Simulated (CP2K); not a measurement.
# C6H8N2 (phenylhydrazine), step by step

Wanted: a structure relaxation (GFN1-xTB), then a short trajectory (GFN1-xTB) of C6H8N2 (phenylhydrazine). 

Program for the calculation: CP2K 2026.2.

3 further runs of the same task are left out: 3 that didn't finish.

## (1) Starting point

C6H8N2 has 16 atoms, charge 0, and is taken as a singlet. SMILES: `NNc1ccccc1`. Geometry: relaxed at GFN2-xTB. This is one conformer, not always the lowest. The run starts from this shape.

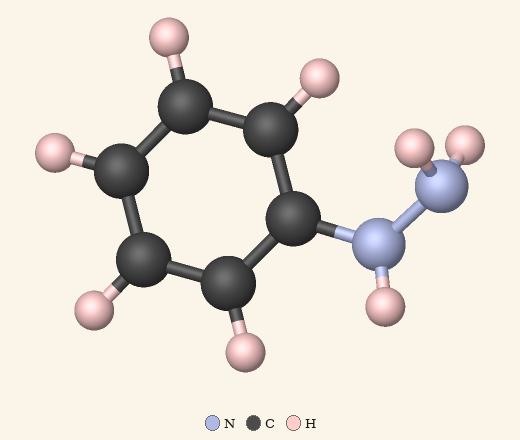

Viewed from a chosen angle; nitrogen light blue, carbon dark grey, hydrogen pink.

## (2) A geometry optimisation at GFN1-xTB (run 1)

The input, mol.inp:

```
&GLOBAL
  PROJECT_NAME mol
  RUN_TYPE GEO_OPT
  PRINT_LEVEL LOW
&END GLOBAL
&FORCE_EVAL
  METHOD QS
  &DFT
    CHARGE 0
    MULTIPLICITY 1
    # Quickstep
    &QS
      METHOD XTB
      EPS_DEFAULT 1.0E-10
      &XTB
        GFN_TYPE 1
        CHECK_ATOMIC_CHARGES F
      &END XTB
    &END QS
    # no periodic images
    &POISSON
      PERIODIC NONE
      POISSON_SOLVER ANALYTIC
    &END POISSON
    # self-consistent field
    &SCF
      SCF_GUESS ATOMIC
      EPS_SCF 1.0E-06
      MAX_SCF 150
      ADDED_MOS 4
      &DIAGONALIZATION
        ALGORITHM STANDARD
      &END DIAGONALIZATION
      &MIXING
        METHOD BROYDEN_MIXING
        ALPHA 0.4
        NBUFFER 8
      &END MIXING
      &SMEAR ON
        METHOD FERMI_DIRAC
        ELECTRONIC_TEMPERATURE [K] 300
      &END SMEAR
    &END SCF
    # extra output
    &PRINT
      &MOMENTS
        PERIODIC F
        REFERENCE COM
        MAX_MOMENT 1
      &END MOMENTS
      &MULLIKEN OFF
      &END MULLIKEN
      &HIRSHFELD OFF
      &END HIRSHFELD
    &END PRINT
  &END DFT
  # structure
  &SUBSYS
    # box in angstrom
    &CELL
      ABC [angstrom] 22.1 19 20.4
      PERIODIC NONE
    &END CELL
    &COORD
      UNIT bohr
      N      4.7085361    -1.2877161     2.2941653
      N      2.1408896    -1.9643703     2.2075214
      C      0.3948394    -0.7008427     0.7324201
      C      1.1202296     0.7795309    -1.3256240
      C     -0.6860651     1.9212657    -2.8287310
      C     -3.2312805     1.6119175    -2.3217931
      C     -3.9646643     0.1385925    -0.2822117
      C     -2.1802526    -1.0011202     1.2353140
      H      5.5819675    -1.9079431     0.6958916
      H      4.9346607     0.6262552     2.4008970
      H      1.5074156    -2.5682323     3.9068009
      H      3.0987729     1.0367415    -1.7642483
      H     -0.0894029     3.0647767    -4.4116223
      H     -4.6343077     2.5081579    -3.4998295
      H     -5.9478374    -0.1126655     0.1329044
      H     -2.7535577    -2.1443478     2.8281263
    &END COORD
    &TOPOLOGY
      &CENTER_COORDINATES
      &END CENTER_COORDINATES
    &END TOPOLOGY
  &END SUBSYS
&END FORCE_EVAL
# ionic moves
&MOTION
  &GEO_OPT
    OPTIMIZER BFGS
    MAX_ITER 100
    MAX_FORCE 4.5E-04
    RMS_FORCE 3.0E-04
  &END GEO_OPT
  # extra output
  &PRINT
    &TRAJECTORY
      &EACH
        GEO_OPT 1
      &END EACH
    &END TRAJECTORY
    &FORCES ON
      &EACH
        GEO_OPT 1
      &END EACH
    &END FORCES
    &RESTART OFF
    &END RESTART
    &RESTART_HISTORY OFF
    &END RESTART_HISTORY
  &END PRINT
&END MOTION
```

Command:

```bash
$ OMP_NUM_THREADS=1 cp2k.psmp mol.inp > mol.out
```

Standard output:

```text
CP2K| version string:                                       CP2K version 2026.2
 CP2K| Input file name                                                   mol.inp

 GLOBAL| Basis set file name                                           BASIS_SET
 GLOBAL| Potential file name                                           POTENTIAL
 GLOBAL| Coordinate file name                                      __STD_INPUT__
 GLOBAL| Method name                                                        CP2K
 GLOBAL| Project name                                                        mol
 GLOBAL| Run type                                                        GEO_OPT
 GLOBAL| FFT library                                                       FFTW3
 GLOBAL| Diagonalization library                                       ScaLAPACK
 GLOBAL| Global print level                                                  LOW
 GLOBAL| Total number of message passing processes                             1
 GLOBAL| Number of threads for this process                                    1
 GLOBAL| CPU model name                                                  UNKNOWN

 GENERATE|  Preliminary Number of Bonds generated:                             0
 GENERATE|  Achieved consistency in connectivity generation.

 TOTAL NUMBERS AND MAXIMUM NUMBERS

  Total number of            - Atomic kinds:                                   3
                             - Atoms:                                         16
                             - Shell sets:                                    32
                             - Shells:                                        32
                             - Primitive Cartesian functions:                224
                             - Cartesian basis functions:                     48
                             - Spherical basis functions:                     48

  Maximum angular momentum of the orbital basis functions:                     1

 SCF PARAMETERS         Density guess:                                    ATOMIC
                        --------------------------------------------------------
                        max_scf:                                             150
                        max_scf_history:                                       0
                        max_diis:                                              4
                        --------------------------------------------------------
                        eps_scf:                                        1.00E-06
                        eps_scf_history:                                0.00E+00
                        eps_diis:                                       1.00E-01
                        eps_eigval:                                     1.00E-05
                        --------------------------------------------------------
                        level_shift [a.u.]:                             0.000000
                        added MOs                                         4    0
                        --------------------------------------------------------
                        Mixing method:                            BROYDEN_MIXING
                                                charge density mixing in g-space
                        --------------------------------------------------------
                        Smear method:                                FERMI_DIRAC
                        Electronic temperature [K]:                        300.0
                        Electronic temperature [a.u.]:                  9.50E-04
                        Accuracy threshold:                             1.00E-10
                        --------------------------------------------------------
                        No outer SCF

 BFGS| Use rational function optimization for step estimation:                NO
 BFGS| Use model Hessian for initial guess:                                  YES
 BFGS| Restart Hessian:                                                       NO
 BFGS| Trust radius:                                                       0.472

 *******************************************************************************
 ***                     STARTING GEOMETRY OPTIMIZATION                      ***
 ***                                   BFGS                                  ***
 *******************************************************************************

 Extrapolation method: initial_guess

 Number of electrons:                                                         42
 Number of occupied orbitals:                                                 21
 Number of molecular orbitals:                                                25

 Number of orbital functions:                                                 48
 Number of independent orbital functions:                                     48

 SCF WAVEFUNCTION OPTIMIZATION

  Step     Update method      Time    Convergence         Total energy    Change
  ------------------------------------------------------------------------------
     1 NoMix/Diag. 0.40E+00    0.0     0.25132820       -23.3256910875 -2.33E+01
     2 Mixing/Diag.0.40E+00    0.0     0.31743245       -23.2931620076  3.25E-02
[... 67 lines left out ...]
  Repulsive potential energy:                                   0.36048522489453
[... 68 lines left out ...]
  *** SCF run converged in    24 steps ***
[... 24 lines left out ...]
 OPT| Total energy [hartree]                                      -23.3562414779
[... 67 lines left out ...]
  Dispersion energy:                                           -0.00707949712675
[... 36 lines left out ...]
 OPT| Convergence limit for maximum gradient                        0.0004500000
[... 64 lines left out ...]
 TB_DIPOLE| Dipole type                                             non-periodic
[... 79 lines left out ...]
  *** SCF run converged in    24 steps ***
[... 24 lines left out ...]
 OPT| Total energy [hartree]                                      -23.3575577471
[... 76 lines left out ...]
  Dispersion energy:                                           -0.00711318294646
[... 36 lines left out ...]
 OPT| Convergence limit for maximum gradient                        0.0004500000
[... 61 lines left out ...]
 TB_DIPOLE| Dipole type                                             non-periodic
[... 79 lines left out ...]
  *** SCF run converged in    24 steps ***
[... 24 lines left out ...]
 OPT| Total energy [hartree]                                      -23.3579047319
[... 71 lines left out ...]
  Dispersion energy:                                           -0.00713101171525
[... 36 lines left out ...]
 OPT| Convergence limit for maximum gradient                        0.0004500000
[... 66 lines left out ...]
 TB_DIPOLE| Dipole type                                             non-periodic
[... 79 lines left out ...]
  *** SCF run converged in    24 steps ***
[... 24 lines left out ...]
 OPT| Total energy [hartree]                                      -23.3580493380
[... 89 lines left out ...]
  Dispersion energy:                                           -0.00712956837640
[... 36 lines left out ...]
 OPT| Convergence limit for maximum gradient                        0.0004500000
[... 63 lines left out ...]
 TB_DIPOLE| Dipole type                                             non-periodic
[... 81 lines left out ...]
  *** SCF run converged in    26 steps ***
[... 24 lines left out ...]
 OPT| Total energy [hartree]                                      -23.3581158966
[... 71 lines left out ...]
  Dispersion energy:                                           -0.00713423833415
[... 36 lines left out ...]
 OPT| Convergence limit for maximum gradient                        0.0004500000
[... 63 lines left out ...]
 TB_DIPOLE| Dipole type                                             non-periodic
[... 76 lines left out ...]
  *** SCF run converged in    21 steps ***
[... 24 lines left out ...]
 OPT| Total energy [hartree]                                      -23.3581641430
[... 71 lines left out ...]
  Dispersion energy:                                           -0.00713504367065
[... 36 lines left out ...]
 OPT| Convergence limit for maximum gradient                        0.0004500000
[... 72 lines left out ...]
 TB_DIPOLE| Dipole type                                             non-periodic
[... 76 lines left out ...]
  *** SCF run converged in    21 steps ***
[... 24 lines left out ...]
 OPT| Total energy [hartree]                                      -23.3581888424
[... 71 lines left out ...]
  Dispersion energy:                                           -0.00713380979958
[... 36 lines left out ...]
 OPT| Convergence limit for maximum gradient                        0.0004500000
[... 61 lines left out ...]
 TB_DIPOLE| Dipole type                                             non-periodic
[... 73 lines left out ...]
  *** SCF run converged in    18 steps ***
[... 24 lines left out ...]
 OPT| Total energy [hartree]                                      -23.3582052711
[... 73 lines left out ...]
  Dispersion energy:                                           -0.00713439285387
[... 36 lines left out ...]
 OPT| Convergence limit for maximum gradient                        0.0004500000
[... 61 lines left out ...]
 TB_DIPOLE| Dipole type                                             non-periodic
[... 73 lines left out ...]
  *** SCF run converged in    18 steps ***
[... 24 lines left out ...]
 OPT| Total energy [hartree]                                      -23.3582113594
[... 4 lines left out ...]
 OPT| Trust radius                                                  0.4724315332
 OPT| Decrease in energy                                                     YES
 OPT| Used time [s]                                                        0.070
 OPT|
 OPT| Maximum step size                                             0.0019730423
 OPT| Convergence limit for maximum step size                       0.0030000000
 OPT| Maximum step size is converged                                         YES
 OPT|
 OPT| RMS step size                                                 0.0006393595
 OPT| Convergence limit for RMS step size                           0.0015000000
 OPT| RMS step size is converged                                             YES
 OPT|
 OPT| Maximum gradient                                              0.0001960133
 OPT| Convergence limit for maximum gradient                        0.0004500000
 OPT| Maximum gradient is converged                                          YES
 OPT|
 OPT| RMS gradient                                                  0.0000456683
 OPT| Convergence limit for RMS gradient                            0.0003000000
 OPT| RMS gradient is converged                                              YES
 OPT| **************************************************************************
 OPT| Estimated peak process memory after this step [MiB]                    151

 *******************************************************************************
 ***                    GEOMETRY OPTIMIZATION COMPLETED                      ***
 *******************************************************************************

 write_final_structure: Optimization converged, writing XYZ file gladly:
  mol-FINAL-1_25.xyz

 write_final_structure: Optimization converged, writing CIF file gladly:
  mol-FINAL-1_25.cif

 write_final_structure: Done!

                    Reevaluating energy at the minimum

 Extrapolation method: ASPC

 Number of electrons:                                                         42
 Number of occupied orbitals:                                                 21
 Number of molecular orbitals:                                                25

 Number of orbital functions:                                                 48
 Number of independent orbital functions:                                     48

 SCF WAVEFUNCTION OPTIMIZATION

  Step     Update method      Time    Convergence         Total energy    Change
  ------------------------------------------------------------------------------
     1 NoMix/Diag. 0.40E+00    0.0     0.00065227       -23.3582106161 -2.34E+01
     2 Mixing/Diag.0.40E+00    0.0     0.20864891       -23.3581219377  8.87E-05
     3 Broy./Diag. 0.40E+00    0.0     0.20490085       -23.3617766105 -3.65E-03
     4 Broy./Diag. 0.40E+00    0.0     0.00240603       -23.3597383609  2.04E-03
     5 Broy./Diag. 0.40E+00    0.0     0.00138365       -23.3592798775  4.58E-04
     6 Broy./Diag. 0.40E+00    0.0     0.00381179       -23.3590267865  2.53E-04
     7 Broy./Diag. 0.40E+00    0.0     0.00019006       -23.3584460242  5.81E-04
     8 Broy./Diag. 0.40E+00    0.0     0.00101929       -23.3583310953  1.15E-04
     9 Broy./Diag. 0.40E+00    0.0     0.00008203       -23.3582282223  1.03E-04
    10 Broy./Diag. 0.40E+00    0.0     0.00021336       -23.3582074755  2.07E-05
    11 Broy./Diag. 0.40E+00    0.0     0.00000354       -23.3582026396  4.84E-06
    12 Broy./Diag. 0.40E+00    0.0     0.00004861       -23.3582015526  1.09E-06
    13 Broy./Diag. 0.40E+00    0.0     0.00001736       -23.3582040922 -2.54E-06
    14 Broy./Diag. 0.40E+00    0.0     0.00002808       -23.3582052394 -1.15E-06
    15 Broy./Diag. 0.40E+00    0.0     0.00003731       -23.3582088614 -3.62E-06
    16 Broy./Diag. 0.40E+00    0.0     0.00000740       -23.3582115538 -2.69E-06
    17 Broy./Diag. 0.40E+00    0.0     0.00002016       -23.3582112386  3.15E-07
    18 Broy./Diag. 0.40E+00    0.0     0.00000779       -23.3582107216  5.17E-07
    19 Broy./Diag. 0.40E+00    0.0     0.00000732       -23.3582105515  1.70E-07
    20 Broy./Diag. 0.40E+00    0.0     0.00000253       -23.3582106233 -7.18E-08
    21 Broy./Diag. 0.40E+00    0.0     0.00000068       -23.3582112414 -6.18E-07

  *** SCF run converged in    21 steps ***

  Core Hamiltonian energy:                                    -23.72120412469341
  Repulsive potential energy:                                   0.34942728676343
  Electronic energy:                                            0.02074011548159
  DFTB3 3rd order energy:                                      -0.00003957148501
  Dispersion energy:                                           -0.00713494749141
  Correction for halogen bonding:                               0.00000000000000
  Electronic entropic energy:                                  -0.00000000000000
  Fermi energy:                                                -0.28580993084724

  Total energy:                                               -23.35821124142481
  Total energy (extrapolated to T->0):                        -23.35821124142481

 TB_DIPOLE| Dipole type                                             non-periodic
 TB_DIPOLE| Ref. Point [Bohr]      21.04108950      17.56116508      19.58038271
 TB_DIPOLE| Moment [a.u.]           0.18143372       0.14118998       0.11901387
 TB_DIPOLE| Moment [Debye]          0.46115847       0.35886909       0.30250307
 TB_DIPOLE| Derivative [a.u.]       0.00000000       0.00000000       0.00000000

 ENERGY| Total FORCE_EVAL ( QS ) energy [hartree]            -23.358211241424808

 MEMORY| Estimated peak process memory [MiB]                                 152

 -------------------------------------------------------------------------------
 -                                                                             -
 -                                T I M I N G                                  -
 -                                                                             -
 -------------------------------------------------------------------------------
 SUBROUTINE                       CALLS  ASD         SELF TIME        TOTAL TIME
                                MAXIMUM       AVERAGE  MAXIMUM  AVERAGE  MAXIMUM
 CP2K                                 1  1.0    0.006    0.006    2.450    2.450
 cp_geo_opt                           1  2.0    0.000    0.000    2.332    2.332
 geoopt_bfgs                          1  3.0    0.008    0.008    2.332    2.332
 cp_eval_at                          27  4.0    0.005    0.005    2.297    2.297
 qs_forces                           26  5.0    0.003    0.003    2.220    2.220
 qs_energies                         27  6.0    0.002    0.002    2.157    2.157
 scf_env_do_scf                      27  7.0    0.002    0.002    1.853    1.853
 scf_env_do_scf_inner_loop          666  8.0    0.051    0.051    1.850    1.850
 qs_scf_new_mos                     666  9.0    0.010    0.010    1.344    1.344
 cp_dbcsr_plus_fm_fm_t              719 10.9    0.012    0.012    0.758    0.758
 calculate_dm_sparse                693 10.0    0.006    0.006    0.739    0.739
 dbcsr_multiply_generic             839 12.0    0.039    0.039    0.634    0.634
 eigensolver                        667 10.0    0.060    0.060    0.390    0.390
 qs_ks_update_qs_env                666  9.0    0.004    0.004    0.334    0.334
 rebuild_ks_matrix                  692  9.9    0.003    0.003    0.314    0.314
 -------------------------------------------------------------------------------

 -------------------------------------------------------------------------------
```

Wall time 2.9 s (1 thread of Arm Neoverse N1, shared host); peak memory 0.15 GiB.

The path in brief:

| step | energy from the first frame kept (eV) | largest force (eV/Å) |
| --- | --- | --- |
| 1 | 0.0000 | 0.4669 |
| 3 | -0.0287 | 0.2474 |
| 5 | -0.0396 | 0.1693 |
| 7 | -0.0453 | 0.1280 |
| 9 | -0.0481 | 0.1023 |
| 11 | -0.0499 | 0.0698 |
| 13 | -0.0510 | 0.0655 |
| 15 | -0.0519 | 0.0428 |
| 17 | -0.0526 | 0.0533 |
| 19 | -0.0530 | 0.0253 |
| 21 | -0.0533 | 0.0540 |
| 23 | -0.0536 | 0.0161 |
| 25 | -0.0536 | 0.0102 |
| 26 | -0.0536 | 0.0102 |

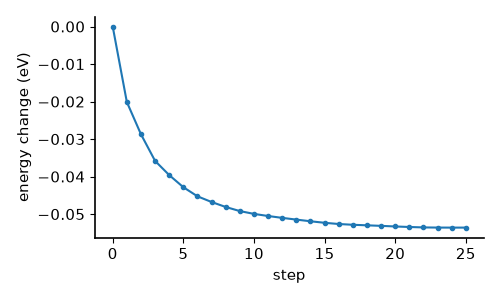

Energy along the run.

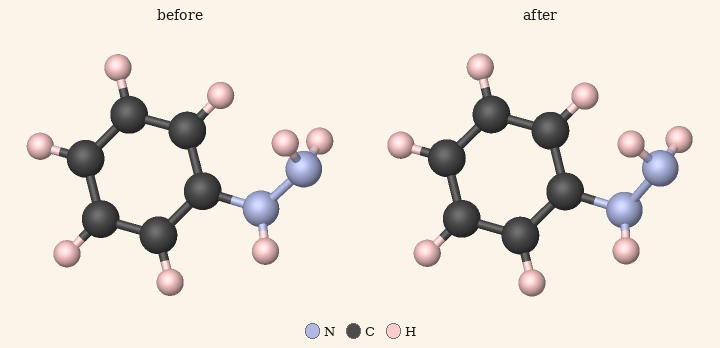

Before and after, at one scale.

After the run. Bond lengths: N1–N2 1.438 Å, N2–C3 1.396 Å, C3–C4 1.397 Å, C4–C5 1.387 Å, C5–C6 1.388 Å, C6–C7 1.390 Å, C3–C8 1.398 Å, C7–C8 1.384 Å, N1–H9 1.017 Å, N1–H10 1.019 Å, N2–H11 1.017 Å, C4–H12 1.084 Å, C5–H13 1.085 Å, C6–H14 1.084 Å, C7–H15 1.085 Å, C8–H16 1.085 Å. Some angles: N1–N2–C3 115.3°, N2–C3–C4 121.8°, N2–C3–C8 118.7°, C4–C3–C8 119.4°, C3–C4–C5 119.9°, C4–C5–C6 120.6°, C5–C6–C7 119.5°, C6–C7–C8 120.4°, C3–C8–C7 120.1°, N1–N2–H11 107.6°.

(Continued in part 2 of 2.)
